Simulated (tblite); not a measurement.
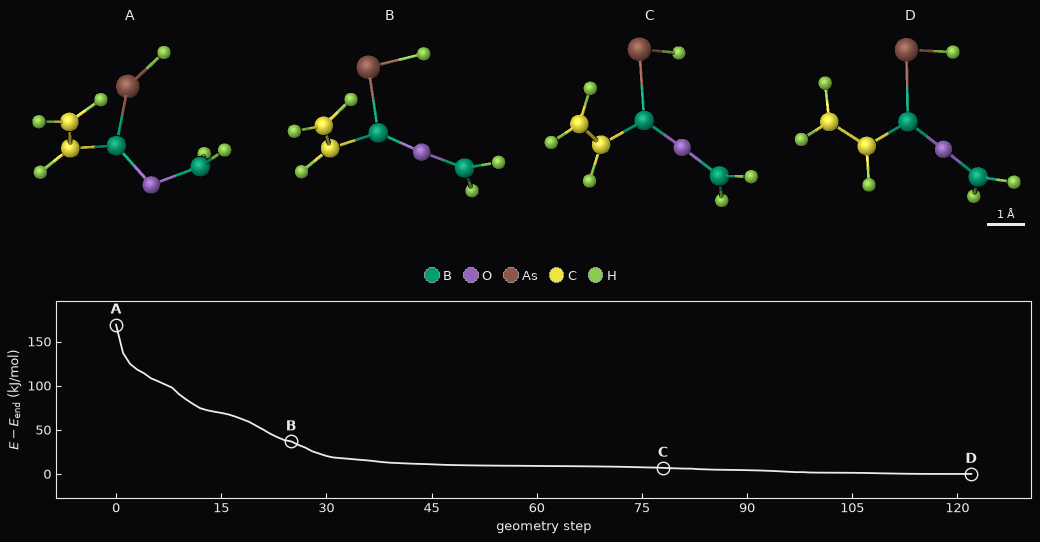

Frames of a relaxation of C₂H₆AsB₂O (multiplicity 2), marked on the history of the run. A ball-and-stick model, seen at a tilt.

Level of theory: GFN2-xTB geometry optimisation, gas phase in tblite. 

What happens along the run?

After 122 geometry steps the energy has fallen by 169.2 kJ/mol. The largest move after the best rigid fit is that of an H atom, 1.69 Å. By element the largest moves are H 1.69 Å, As 1.56 Å, O 1.05 Å, B 0.83 Å, C 0.59 Å. Some distances before and after: As–B 3.129 → 4.027 Å, B–O 1.478 → 1.294 Å, B–O 1.446 → 1.313 Å, As–H 1.595 → 1.516 Å. Among the angles between lasting bonds that change: B–O–B 109.1° → 179.2°, B–As–H 104.1° → 93.3°, B–C–C 118.8° → 124.6°. Among other motions, groups turn about As–B by about 80°, B–C by about 75°. From step 0 to 25: an H atom moves most (1.04 Å), energy −132.3 kJ/mol. From step 25 to 78: an H atom moves most (0.88 Å), energy −29.9 kJ/mol. From step 78 to 122: an H atom moves most (1.06 Å), energy −6.92 kJ/mol.

```tsv
step	E − E(0), kJ/mol
0	0.00
1	-32.13
2	-44.49
3	-50.82
4	-55.16
5	-60.88
6	-64.18
7	-67.79
8	-71.37
9	-78.90
10	-84.78
16	-101.66
22	-123.63
28	-143.57
34	-152.58
39	-156.38
45	-158.22
51	-159.48
57	-159.89
63	-160.27
69	-160.71
75	-161.62
81	-163.12
87	-164.50
93	-165.56
98	-167.13
104	-167.82
110	-168.56
116	-169.13
122	-169.16
```

Run time: the GFN2-xTB geometry optimisation behind this (12 atoms in its input) took 0.68 s of wall time on one thread of Arm Neoverse V1, with a peak memory of 0.18 GiB. The host was shared, so the time is rough.
